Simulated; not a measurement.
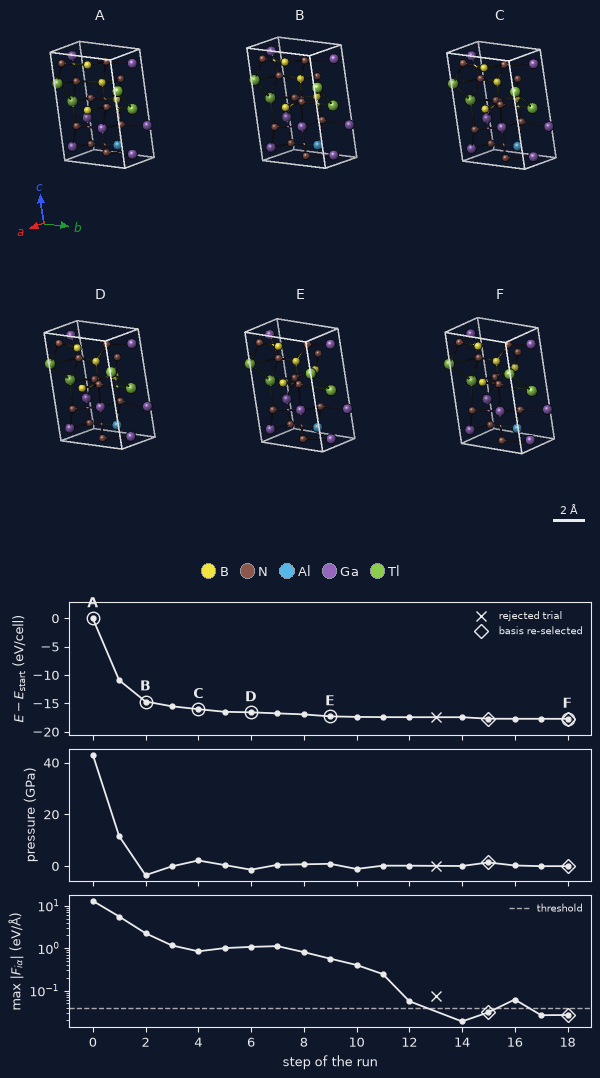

Frames of a relaxation of a crystal of AlTl2Ga4B3N10 (a generated structure, set up in P1) (coarse preliminary run), marked on the history of the run. A ball-and-stick model of the cell of the calculation, reduced to other axes (origin shifted), seen slightly off an axis. Lengths and directions refer to the drawn axes.

Case: elements placed on the zinc blende lattice with like neighbours.

All numbers below come from DFT PBE, scalar-relativistic, plane waves, PAW. (plane-wave cutoff 420 eV; k-point mesh 3 × 3 × 2; occupations gaussian; smearing width 0.1 eV; mesh shifted by (0, 0, 0.5); no spin polarisation; cell and atoms relaxed; force threshold 0.04 eV/Å; at most 50 steps)

> What happens along the run?

A B atom moves most relative to the cell: 0.85 Å along [−3 −1 2]. By element the largest moves are B 0.85 Å, N 0.83 Å, Tl 0.27 Å, Ga 0.22 Å, Al 0.19 Å. Cell: a 5.264 → 5.859 Å (+11.3 %), b 5.264 → 5.423 Å (+3.0 %), c 8.040 → 8.231 Å (+2.4 %), α 83.7° → 85.4°, β 70.9° → 72.8°, γ 70.5° → 68.8°. Volume +17.3 %. Some distances before and after: B–N 1.876 → 3.247 Å, B–N 1.879 → 3.100 Å, B–N 1.882 → 3.016 Å, B–B 2.985 → 2.320 Å. Bonds break, among them: B–N (1.88 → 3.02 Å), B–N (1.88 → 3.10 Å), B–N (1.88 → 3.25 Å). Among the angles between lasting bonds that change: N–Tl–N 109.8° → 138.4°, B–N–Ga 108.9° → 132.0°, B–N–B 108.6° → 131.0°. The space group stays P1 (No. 1). Over 15 accepted moves (18 points after the start) the energy falls by 17.715 eV per cell of the calculation. Largest force component: 13 eV/Å at the start, 0.027 eV/Å at the end. Pressure: 43.14 GPa at the start and −0.01 GPa at the end. The line search rejected the trial step at point 13 of the run. The SCF was repeated twice at an unchanged geometry on a basis and grid sized afresh for the cell, which shifted the energy by 0.266 eV per cell of the calculation at most. From step 0 to 2: N atoms move most (0.37 Å), volume +10.6 %, energy −14.659 eV per cell of the calculation. From step 2 to 4: a B atom moves most (0.41 Å), volume −1.4 %, energy −1.349 eV per cell of the calculation. From step 4 to 6: an N atom moves most (0.42 Å), volume +3.8 %, energy −0.557 eV per cell of the calculation. From step 6 to 9: a B atom moves most (0.51 Å), volume +1.1 %, energy −0.717 eV per cell of the calculation. From step 9 to 18: an N atom moves most (0.22 Å), volume +2.5 %, energy −0.434 eV per cell of the calculation.

Run time: the PBE cell relaxation behind this (20 atoms in its input) needed 2.1 min of wall time on 4 threads of Arm Neoverse V2, with a peak memory of 0.77 GiB. Command: `dft run input.yaml --threads 4 --pin off --max-ram 9216MiB --backend cpu --events-out ev --progress --plain --runs-dir out`. The host was shared with other jobs. The program was a development build.
